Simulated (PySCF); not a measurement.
# C4H6FN2Si (doublet): what the fields show

```xyz
14

N     1.7553   -1.0126   -1.9525
C     1.5691   -0.9250   -0.8102
C     1.3123   -0.7547    0.5221
F     1.8268   -1.6324    1.4023
C     0.5278    0.3662    1.0864
C    -0.1719    1.1883    0.0082
Si   -1.4242    0.1407   -0.9986
N    -2.3724   -1.0877   -0.5753
H    -0.1982   -0.0448    1.7992
H     1.2043    1.0026    1.6774
H     0.5842    1.6260   -0.6499
H    -0.6825    2.0237    0.4949
H    -1.4935    0.6352   -2.3567
H    -2.4378   -1.5260    0.3307
```

Geometry: GFN2-xTB.

Level of theory: PySCF 2.14.0, density-fitted response routines, UKS B3LYP, pcH-1 on C F H N Si, non-relativistic, mean-field spin-orbit, GIAO.

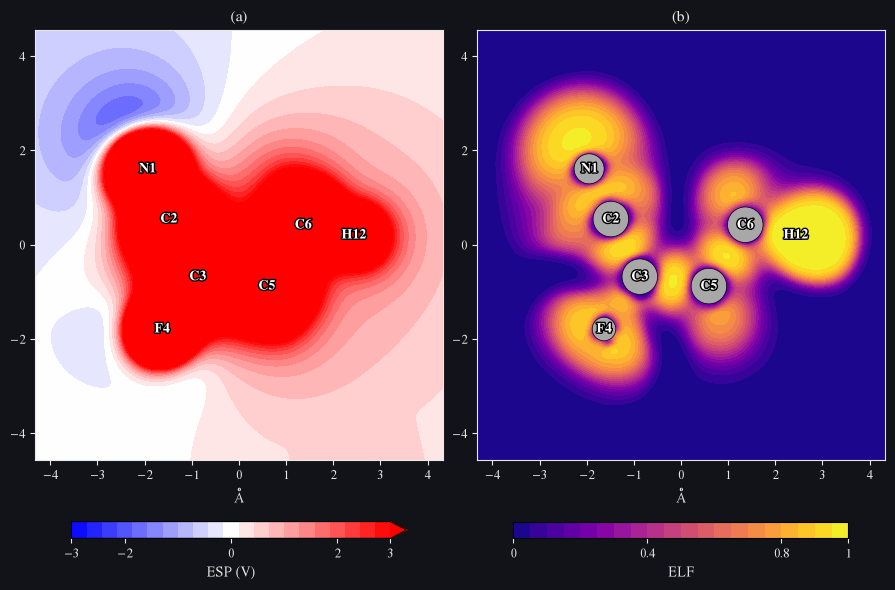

Figure 1. (a) electrostatic potential; (b) electron localisation function on the plane of atoms C2, C3 and F4. Grey discs cover the atomic cores in the ELF map.

Interpret the plot.

Answer.
- Atoms in the plane: N, C, F and H.
- C–N (1.16 Å): the ELF peaks at about 0.90 between the atoms; a multiple bond.
- C–F (1.35 Å): the ELF peaks at about 0.85 between the atoms (a shared but strongly polarised pair).
- C–C (1.37 Å): the ELF peaks at about 0.95 between the atoms (a covalent bond).
- C–C (1.48 Å): the ELF peaks at about 0.95 between the atoms (a shared electron pair).
- The ELF also peaks beside F4 and N1, away from the bonds: non-bonding electrons, paired or unpaired.
- In this plane, outside the dense part of the molecule, the potential is most negative (−1.7 V) near N1.

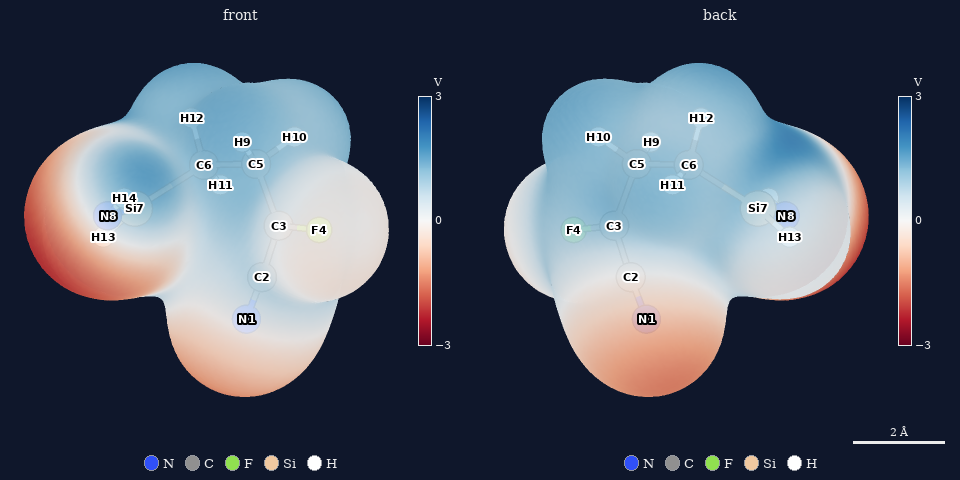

Figure 2. The molecular electrostatic potential painted on the density surface at 0.002 e/bohr³, seen from the front and from behind; the colour scale runs from red (negative) to blue (positive).

Which sites attract a positive test charge, and which a negative one?

Answer. A positive charge is drawn to the negative regions and a negative charge to the positive ones. The most negative region (about −2.1 V, or −48 kcal/mol for a unit charge) lies over N8, the most positive (about +1.9 V, or +44 kcal/mol for a unit charge) over Si7. N8 is a likely acceptor of a hydrogen bond.

Time and hardware: the PySCF run behind this (14 atoms in its input) took 86 s on one thread of Arm Neoverse V1, with a peak memory of 1 GiB. The host was shared with other jobs, which can slow a run.
